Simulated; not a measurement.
## Run report: YbSi2, single-point calculation

YbSi2 (P6/mmm, 3 atoms in the cell), computed with DFT r2SCAN, scalar-relativistic, plane waves, PAW, no spin polarisation.

Figures and captions count atoms from 1; the log counts them from 0 in places.

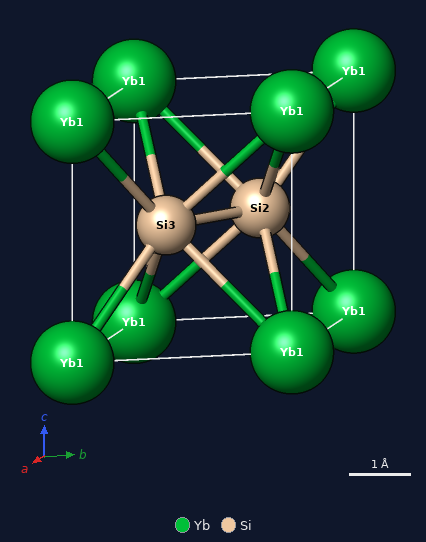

*The structure as given in the input (ball-and-stick view of the cell of the calculation, seen slightly off an axis; atoms are numbered from 1 in the order of the input).*

The input
```yaml
crystal:
  lattice:
    - [3.7676623748, 0.0, 0.0]
    - [-1.8838311875, 3.2628913295, 0.0]
    - [0.0, 0.0, 4.0794818866]
  atoms:
    - { symbol: Yb, position: [0.0, 0.0, 0.0] }
    - { symbol: Si, position: [0.3333333333, 0.6666666667, 0.5] }
    - { symbol: Si, position: [0.6666666667, 0.3333333333, 0.5] }
basis:
  ecutwfc: 500
  ecutrho_ratio: 4
kpoints:
  mp_grid: { grid: [10, 10, 8] }
hamiltonian:
  xc: r2scan
scf:
  occupations: { method: gaussian, width: 0.05 }
output:
  forces: true
  stress: true
  eigenvalues: true
```

Launched with:
```bash
dft run input.yaml --threads 4 --pin off --max-ram 9216MiB --backend cpu --events-out ev --progress --plain --runs-dir out
```

Log
```
Engine: dft, x86_64-unknown-linux-gnu
Pseudopotentials: kind: paw
Pseudopotential: Yb, paw, valence charge 24, recommended cutoff 500 eV (meta_gga), Yb.paw
Pseudopotential: Si, paw, valence charge 4, recommended cutoff 500 eV (meta_gga), Si.paw
Functional definition: r2SCAN
  parameter k0 = 0.174
  parameter k1 = 0.065
  parameter a1 = 4.9479
  exchange = r2scan_x(k0 = k0, k1 = k1, a1 = a1)
  correlation = r2scan_c
Crystal: 3 atoms, lattice volume = 50.151 Å³
Basis set: ecut = 500 eV, 1275 PW (Γ), exchange–correlation on 120×120×120 points (64 copies of the dense FFT grid, shifted against one another)
Bands: 20, of which v1, the nominal top of the filled ones, is band 16 counted from 1 (15 counted from 0)
Symmetry: 24 space group operations
Space group: P6/mmm (ITA 191), of the structure as read, at distance tolerance 3.7e-5 Å
k-points: 70 of 800
Non-local potential: Yb, projectors of the file, l = 0: 3, l = 1: 2, l = 2: 2, l = 3: 3
Non-local potential: Si, projectors of the file, l = 0: 2, l = 1: 2, l = 2: 2
PAW form: soft (Blöchl's): semilocal exchange-correlation on the pseudo side does not see the compensation charge
PAW frozen core: Yb, regenerated for the run's functional (the file was generated under x = pbe(κ = 0.804, μ = 0.2195149727645171), c = pbe(β = 0.06672455060314922))
PAW frozen core: Si, regenerated for the run's functional (the file was generated under x = pbe(κ = 0.804, μ = 0.2195149727645171), c = pbe(β = 0.06672455060314922))
PAW one-centre angular grid: Yb, 2702 points (default); XC on 160 Gauss nodes
PAW one-centre angular grid: Si, 302 points (default); XC on 160 Gauss nodes
Initial density: superposition of atomic densities (neutral atoms: chi_scale 0, normalization atom), corrected by the library's trained network
Initial wavefunctions: pseudopotential atomic-orbital guess
Functional: x = r2scan, c = r2scan; τ floored in thin density (d = 2e-4 eV/Å³)
SCF iter   1: F=—  HF=-15085.170866 eV  |F-HF|=—  |Δ(HF+E_count)|=         —  Δρ=3.44e-2  dr2=6.00e-1  dr2_τ=4.34e-2  ethr=1.77e-3  ⟨swp⟩=5.8  Hψ=7429  notcnv=0
preconditioner: auto → Resta (q_TF=auto, 2.531 Å⁻¹)  ε∞=8.6  [insulator: Δε(μ)=0.087 eV  Ē_g=10.414 eV  σ=0.050 eV  W_gap=0.64  n_scr=20 (ndim 8)  ℏωp=28.7 eV  f_vac=0.000  D(μ)=0.80/eV (n_scr^D=2)  ε∞_Penn≈8.6]
SCF iter   2: F=—  HF=-15086.652407 eV  |F-HF|=—  |Δ(HF+E_count)|=    1.48e0  Δρ=2.31e-1  dr2=2.48e1  dr2_τ=2.61e-2  ethr=1.77e-3  ⟨swp⟩=5.3  Hψ=3907  notcnv=0  defer=87  recentre
preconditioner: auto → Kerker (q_TF=auto, 2.531 Å⁻¹)  [metal: Δε(μ)=0.012 eV  Ē_g=9.574 eV  σ=0.050 eV  W_gap=0.14  n_scr=20 (ndim 8)  ℏωp=28.7 eV  f_vac=0.000  D(μ)=4.68/eV (n_scr^D=58)]
SCF iter   3: F=—  HF=-15085.189430 eV  |F-HF|=—  |Δ(HF+E_count)|=    1.46e0  Δρ=1.93e-2  dr2=1.84e-1  dr2_τ=3.99e-4  ethr=1.77e-3  ⟨swp⟩=2.9  Hψ=3498  notcnv=0
SCF iter   4: F=—  HF=-15085.163481 eV  |F-HF|=—  |Δ(HF+E_count)|=   2.59e-2  Δρ=4.26e-3  dr2=5.41e-3  dr2_τ=3.36e-4  ethr=5.74e-4  ⟨swp⟩=2.0  Hψ=2714  notcnv=0  defer=1
SCF iter   5: F=—  HF=-15085.165201 eV  |F-HF|=—  |Δ(HF+E_count)|=   1.72e-3  Δρ=6.36e-3  dr2=1.87e-2  dr2_τ=1.12e-4  ethr=1.69e-5  ⟨swp⟩=2.1  Hψ=2305  notcnv=0  defer=1
SCF iter   6: F=—  HF=-15085.163240 eV  |F-HF|=—  |Δ(HF+E_count)|=   1.96e-3  Δρ=6.93e-4  dr2=1.96e-4  dr2_τ=4.16e-6  ethr=1.69e-5  ⟨swp⟩=2.0  Hψ=2065  notcnv=0  defer=1
SCF iter   7: F=—  HF=-15085.163315 eV  |F-HF|=—  |Δ(HF+E_count)|=   7.48e-5  Δρ=1.35e-3  dr2=9.99e-4  dr2_τ=1.79e-6  ethr=6.13e-7  ⟨swp⟩=2.0  Hψ=3057  notcnv=0  defer=1
SCF iter   8: F=—  HF=-15085.163267 eV  |F-HF|=—  |Δ(HF+E_count)|=   4.85e-5  Δρ=8.60e-4  dr2=3.76e-4  dr2_τ=2.28e-7  ethr=6.13e-7  ⟨swp⟩=1.3  Hψ=1457  notcnv=0  defer=1
SCF iter   9: F=—  HF=-15085.163233 eV  |F-HF|=—  |Δ(HF+E_count)|=   3.33e-5  Δρ=1.43e-4  dr2=1.02e-5  dr2_τ=7.22e-9  ethr=6.13e-7  ⟨swp⟩=1.1  Hψ=1430  notcnv=0  defer=1
SCF iter  10: F=—  HF=-15085.163233 eV  |F-HF|=—  |Δ(HF+E_count)|=   5.29e-7  Δρ=3.57e-5  dr2=5.63e-7  dr2_τ=9.30e-10  ethr=3.18e-8  ⟨swp⟩=1.1  Hψ=1412  notcnv=0  defer=1
SCF iter  11: F=-15085.163233 eV  HF=-15085.163233 eV  |F-HF|=3.44e-9  |Δ(HF+E_count)|=   1.26e-8  Δρ=3.32e-6  dr2=6.83e-9  dr2_τ=1.48e-10  ethr=3.13e-10  ⟨swp⟩=2.9  Hψ=5708  notcnv=0
SCF 1 converged in 11 iterations: F = -15085.163233 eV  dr2 = 6.83e-9
  greatest PAW one-centre occupation: 0.997 electrons in one spin orbital (limit 2), on the Yb atom at site 0 (counted from 0), in its partial waves of l = 0
```

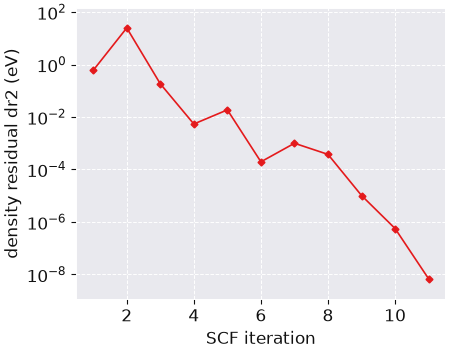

*Convergence of the self-consistent field: density residual dr2 against the SCF iteration.*

The residual falls unevenly and jumps up by a factor of two or more 3 times on the way down.

```
SCF converged after 11 iterations
Free energy (F): -15085.163233 eV
Harris-Foulkes:  -15085.163233 eV  (|F-HF|=3.44e-9)
Internal energy: -15085.162381 eV  (E = F + TS)
E sigma→0 (E₀):  -15085.162807 eV
Entropy (-TS):   -0.000852 eV (-0.284 meV/atom)
Fermi energy:    14.268053 eV
--- Per-component energies (eV) ---
  E_band       = 127.486246
  E_kinetic    = 455.787730
  E_local      = -6305.264227  (includes V_loc(G=0)·N_el)
  E_nonlocal   = 581.204034
  E_hartree    = 2795.547133
  E_xc         = -272.596942
  E_vxc        = -341.121466  (∫ρ·V_xc dr)
  E_paw        = -8394.983323  (= ΣΔE_a)
  E_vpaw       = 127.247040  (= ΣTr[D̂ρ^β])
  E_aug_tail   = 0.000010  (compensation charges beyond the density's cutoff)
  E_vtau       = 18.533018  (kinetic-family band-sum trace: ∫τ·v_τ [+ j·A + Jᵃ·Aᵃ] dr)
  E_ewald      = -3945.553137
  E_core_change = 0.696340  (= ΣΔE_core)
  E_smearing   = -0.000852  (= −TS)
  E_closure    = 0.000000  (closes the sum)
  Σ components = -15085.163233   (vs F -15085.163233, Δ=0.00e0)
--- Forces (eV/Å), atoms counted from 1 ---
  atom   1  Yb    -0.00000000    -0.00000000     0.00000000
  atom   2  Si    -0.00000000     0.00000000     0.00000000
  atom   3  Si     0.00000000    -0.00000000     0.00000000
  max |Σ_I F_I| component: 1.85e-17 eV/Å
--- Stress (GPa, compression-positive) ---
       22.024529       0.000000       0.000000
       -0.000000      22.024529       0.000000
        0.000000       0.000000       0.859824
  P = ⅓ Tr σ = 14.9696 GPa (149.696 kbar)
--- Band table (eV; the first three rows and the last of 70) ---
  k-point 0: bands = ["-38.9184", "-10.7490", "-10.4880", "-10.4880", "0.1687", "10.6524", "10.7379", "10.7379", "12.6109", "13.2133", "13.2344", "13.2344", "13.4015", "13.4015", "13.5988", "13.6055", "15.3908", "15.8069", "15.8069", "18.5572"]
  k-point 1: bands = ["-38.9181", "-10.7725", "-10.4865", "-10.4865", "0.3028", "9.7593", "10.7990", "10.7990", "13.1878", "13.2401", "13.2440", "13.2440", "13.4230", "13.4230", "13.5988", "13.9684", "15.3201", "15.3201", "15.4652", "18.6320"]
  k-point 2: bands = ["-38.9174", "-10.8282", "-10.4827", "-10.4827", "0.6541", "8.4418", "10.9564", "10.9564", "13.2779", "13.2779", "13.3029", "13.3468", "13.4914", "13.4914", "13.5990", "14.5573", "14.5573", "15.3506", "15.6862", "17.4134"]
  k-point 69: bands = ["-38.9057", "-10.8005", "-10.6788", "-10.6292", "3.6544", "4.6179", "8.0596", "10.7594", "11.3001", "13.4059", "13.4153", "13.4257", "13.4377", "13.4497", "13.4580", "13.5831", "15.8226", "18.1549", "18.4146", "20.0087"]
```

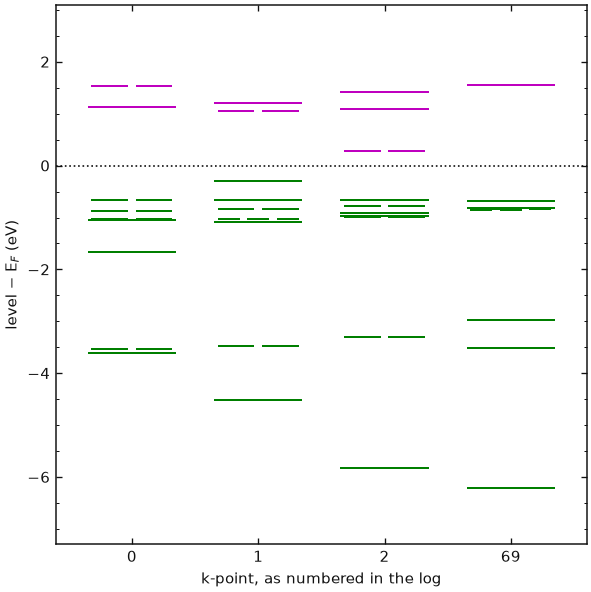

*Kohn–Sham levels near the Fermi level (dotted) at the few k-points that the log prints; levels within 0.02 eV of each other stand side by side.*

The system is metallic on the full mesh.

Key numbers

```tsv
quantity	value
outcome	converged
space group (tolerance 0.01 Å)	P6/mmm (191)
electrons treated	32
free energy	−15085.1632 eV
Fermi energy	14.268 eV
gap on the k-point mesh	none (metallic)
pressure	14.97 GPa
largest force (length of the vector)	under 0.001 eV/Å
hardware	4 threads of Intel Xeon @ 2.50GHz (Skylake/Cascade Lake), 189 GiB of memory available, shared host
wall time	12 s (CPU time 24 s)
peak memory	0.55 GiB
```
